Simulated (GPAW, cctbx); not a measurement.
# Bonding in Mg6BRh as X-rays see it

Question: by how much does bonding change the X-ray structure factors of Mg6BRh, how firmly does DFT give the change, and what does a routine refinement make of it?

The cell comes from substitution in a known structure type and wasn't matched to any measured phase. All numbers below are calculated.

**1. Find the equilibrium geometry**

The density hangs on the geometry, so cell and atoms are relaxed first, with the symmetry held. The cutoff is set higher than for the density because stress converges slowly with plane waves.

Settings: GPAW 26.7.0, PBE, 670 eV, 5×5×2 k-points (along the axes of the calculation cell), Fermi–Dirac width 0.1 eV, BFGS to 0.03 eV/Å.

```text
cell
1.0
     4.310000000    0.000000000    0.000000000
     0.000000000    4.310000000    0.000000000
     0.000000000    0.000000000    9.109000000
Rh Mg B
1 6 1
Direct
0.000000000 0.000000000 0.500000000
0.000000000 0.500000000 0.741900000
0.000000000 0.500000000 0.258100000
0.500000000 0.000000000 0.741900000
0.500000000 0.000000000 0.258100000
0.500000000 0.500000000 0.500000000
0.500000000 0.500000000 0.000000000
0.000000000 0.000000000 0.000000000
```

```console
$ OMP_NUM_THREADS=1 mpirun -n 4 gpaw python run.py > gpaw.log
```

```text
BFGS:    0      -21.687870        1.059907
BFGS:    1      -21.732663        1.035133
BFGS:    2      -22.113888        0.770624
BFGS:    3      -22.370635        0.470598
...
BFGS:   13      -22.586088        0.071395
BFGS:   14      -22.587520        0.052851
BFGS:   15      -22.588367        0.021509
cell  4.0604 4.0604 8.3926  90.00 90.00 90.00
volume 138.367 A^3, largest force 0.000 eV/A, largest stress 0.20 GPa
```

The cell moved far, while the k-mesh and basis were chosen for the start, so the final shape may be somewhat biased.

After 15 steps the volume has changed by -18.2 % and the energy by -0.900 eV; the largest stress left is 0.20 GPa. It took 4.4 min on 4 cores of AMD EPYC 7B13 (Zen 3) (shared host), peak memory 1.4 GiB.

Relaxed structure: P4/mmm (no. 123), a = 4.0604 Å, b = 4.0604 Å, c = 8.3926 Å, α = 90.00°, β = 90.00°, γ = 90.00°.

| atom | mult. | x | y | z |
| --- | --- | --- | --- | --- |
| Rh1 | 1 | 0 | 0 | 1/2 |
| Mg1 | 4 | 0 | 1/2 | 0.7535 |
| Mg2 | 1 | 1/2 | 1/2 | 1/2 |
| Mg3 | 1 | 1/2 | 1/2 | 0 |
| B1 | 1 | 0 | 0 | 0 |

**2. Density and charge transfer**

X-rays see the whole electron density, so the PAW density is rebuilt with its core regions. Subtracting spherical free atoms from the same code cancels the cores and leaves the deformation density Δρ, the part due to bonding.

Settings: PBE, 550 eV, 6×6×3 k-points (along the axes of the calculation cell), Fermi–Dirac width 0.1 eV; primitive cell of 8 atoms.

```console
$ OMP_NUM_THREADS=1 mpirun -n 4 gpaw python run.py > gpaw.log
```

```text
|iter:   1|       0s |  -23.175853 | +0.58 |       |
|iter:   2|       2s |  -23.024534 | -1.18 | -1.35 |
|iter:   3|       3s |  -22.745731 | -1.52 | -1.43 |
...
|iter:  13|      18s |  -22.571360c| -6.79 | -5.93c|
|iter:  14|      19s |  -22.571360c| -7.22 | -6.19c|
|iter:  15|      20s |  -22.571360c| -7.65c| -6.86c|
```

```text
grid (48, 48, 96)  electrons 122.000  moved by bonding 1.166 e
deformation density beyond 0.5 A of the nuclei: max 0.036, min -0.152 e/A^3
atom        x       y       z   Voronoi charge  moment
Rh1    0.0000  0.0000  0.5000     -0.241       0.00
Mg2    0.0000  0.5000  0.7535      0.095       0.00
Mg3    0.0000  0.5000  0.2465      0.095       0.00
Mg4    0.5000  0.0000  0.7535      0.095       0.00
Mg5    0.5000  0.0000  0.2465      0.095       0.00
Mg6    0.5000  0.5000  0.5000      0.087       0.00
Mg7    0.5000  0.5000  0.0000      0.105       0.00
B 8    0.0000  0.0000  0.0000     -0.330       0.00
mean inner potential of superposed free atoms 14.472 V
total magnetic moment 0.000 muB
```

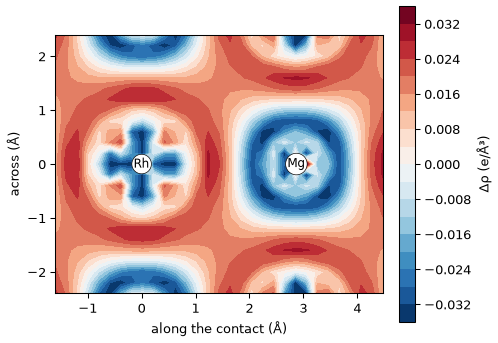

Deformation density in a plane through the shortest contact of the Rh atom at the origin; red gains electrons, blue loses them.

B gains most (-0.33 e) and Mg loses most (+0.10 e), in averages over each element's sites, which isn't the order of electronegativity: valence and coordination count too, and Voronoi cells cut space at the midplane whatever the atoms' sizes. Such charges fall far short of formal ones, since overlapping free atoms already put density on their neighbours. Along the shortest contact from the Rh atom at the map's origin, Rh–Mg at 2.87 Å, Δρ is +0.02 e/Å³ at the midpoint and highest, +0.03, 1.28 Å from Rh (points within 0.5 Å of a nucleus left out): little piles up between the atoms. At the midpoints of other shortest contacts it is -0.01 (Mg–Mg, 2.87 Å) and +0.02 (Mg–B, 2.87 Å) e/Å³. Point values carry grid noise of about 0.01 e/Å³. The run needed 15 iterations, 34 s.

**3. From the density to structure factors**

The Fourier components of Δρ, added to those of the free atoms, give the static X-ray structure factors; the Mott–Bethe relation turns them into the Fourier components V of the potential that fast electrons feel.

```text
static structure factors of the conventional cell: F in electrons, V (Mott-Bethe) in volts
   h  k  l      d  |F| table  |F| free   |F| DFT   change   |V| free  |V| DFT  change %
   0  0  1  8.3926    38.130    38.146    38.203    0.057     1.890    1.758     -7.0
   0  0  2  4.1963    24.447    24.352    24.722    0.371     0.988    0.772    -21.9
   1  0  0  4.0604    24.282    24.187    24.542    0.355     0.990    0.796    -19.6
   1  0  1  3.6551    36.279    36.246    36.183   -0.063     1.661    1.689      1.7
   1  0  2  2.9180    22.483    22.420    22.652    0.232     1.010    0.944     -6.5
   1  1  0  2.8711    22.369    22.310    22.531    0.222     1.008    0.947     -6.0
   0  0  3  2.7975    36.747    36.684    36.484   -0.200     1.671    1.723      3.1
   1  1  1  2.7166    34.920    34.855    34.641   -0.213     1.513    1.565      3.4
   1  1  2  2.3696    89.521    89.390    88.866   -0.524     6.057    6.154      1.6
   1  0  3  2.3037    32.572    32.511    32.287   -0.224     1.317    1.356      3.0
   0  0  4  2.0981    85.492    85.329    84.951   -0.379     5.321    5.376      1.0
   2  0  0  2.0302    84.502    84.335    83.972   -0.363     5.143    5.192      1.0
   1  1  3  2.0037    28.915    28.876    28.829   -0.047     1.063    1.070      0.6
   2  0  1  1.9733    30.142    30.102    30.052   -0.050     1.142    1.149      0.6
```

The largest X-ray change is -0.52 e on 112, 0.6 % of |F|. For electrons V goes as (Z − F)/g², so a change of F counts against Z − F, which is small at low angle and wherever the atoms' terms cancel: |V| of 002 moves by -21.9 % (0.99 to 0.77 V) against +1.5 % in |F|. The last three rows still change by up to 0.36 e; the table stops while the angles are still low. The tabulated Hartree–Fock atoms differ from the free DFT atoms by up to 0.17 e, so the choice of reference atom matters too.

**4. How cheap can the run be?**

Cutoff and k-mesh: one is changed at a time, to find what the result needs.

```
         run  ΔF 112 (e)  ΔF 004 (e)  ΔF 002 (e)  q(B) (e)  moved (e)  time
550 eV 6×6×3      -0.524      -0.379      +0.371    -0.330      1.166  34 s
250 eV 6×6×3      -0.539      -0.390      +0.349    -0.326      1.259  12 s
350 eV 6×6×3      -0.527      -0.382      +0.367    -0.327      1.179  19 s
750 eV 6×6×3      -0.524      -0.379      +0.371    -0.331      1.164  47 s
550 eV 2×2×1      -0.490      -0.342      +0.399    -0.314      1.241  16 s
550 eV 3×3×2      -0.523      -0.377      +0.275    -0.313      1.159  20 s
```

Within 0.01 e of the base on all three: 350 eV 6×6×3 and 750 eV 6×6×3. The largest error, 0.096 e, comes with 550 eV 3×3×2. Times are from shared hosts.

**5. Refining ordinary atoms against data with bonding**

Routine crystallography fits spherical atoms. To see the bias, intensities are simulated from tabulated atoms plus the DFT change ΔF, so that bonding alone can misfit (9036 reflections of the full sphere, merged to the counts below, to 0.4 Å, 1.5 % proportional noise plus counting noise, assumed isotropic U as listed, Δρ smeared by the mean U) and refined with cctbx over different ranges.

```
                    range  data      R1  GooF  U Rh1 (true 0.0084)  U Mg1 (true 0.013)  U Mg2 (true 0.013)  U Mg3 (true 0.013)  largest shift (Å)  Δρ max, min (e/Å³)
                 all data   740  0.0046  0.92               0.0084              0.0130              0.0130              0.0130             0.0002         0.26, -0.24
 low resolution, d > 0.84   101  0.0034  1.02               0.0083              0.0128              0.0130              0.0129             0.0001         0.11, -0.10
     high order, d < 0.75   600  0.0054  0.90               0.0084              0.0130              0.0130              0.0130             0.0002         0.20, -0.14
occupancies free, d > 0.7   165  0.0035  0.98               0.0084              0.0129              0.0129              0.0127             0.0001         0.16, -0.09
```

With all data GooF is 0.92, so at this noise the bonding hardly shows; the top residual peak lies 1.89 Å from Rh and 2.04 Å from Mg. No U is off by more than 3 s.u. at low resolution. With Rh1 held at 1 and the scale free, the other occupancies refine to Mg1 1.000(0.002), Mg2 0.998(0.003), Mg3 0.995(0.003) and B1 0.982(0.011), within three s.u. of full.

**6. Answer**

Bonding moves 1.17 e in the primitive cell of Mg6BRh and changes the structure factors of the conventional cell in the table above by at most 0.52 e (112, 0.6 %), and among reflections above 2 % of the strongest by up to 1.5 % (002). The shortest bond, Rh–Mg, has Δρ = +0.02 e/Å³ at its midpoint. Within 0.01 e of the base on all three: 350 eV 6×6×3 and 750 eV 6×6×3. The largest error, 0.096 e, comes with 550 eV 3×3×2. With all data GooF is 0.92, so at this noise the bonding hardly shows. Limits: static density, frozen cores, no spin–orbit coupling.

[Outputs are excerpts: Python notices, other lines and further rows are left out; steps that failed or that the build refused (PBEsol, TPSS) are not shown.]

[Logs are printed without paths, hosts, clocks, repeated set-up lines and the standing remarks that a program may print on its own settings, such as how far it seeks lower states.]
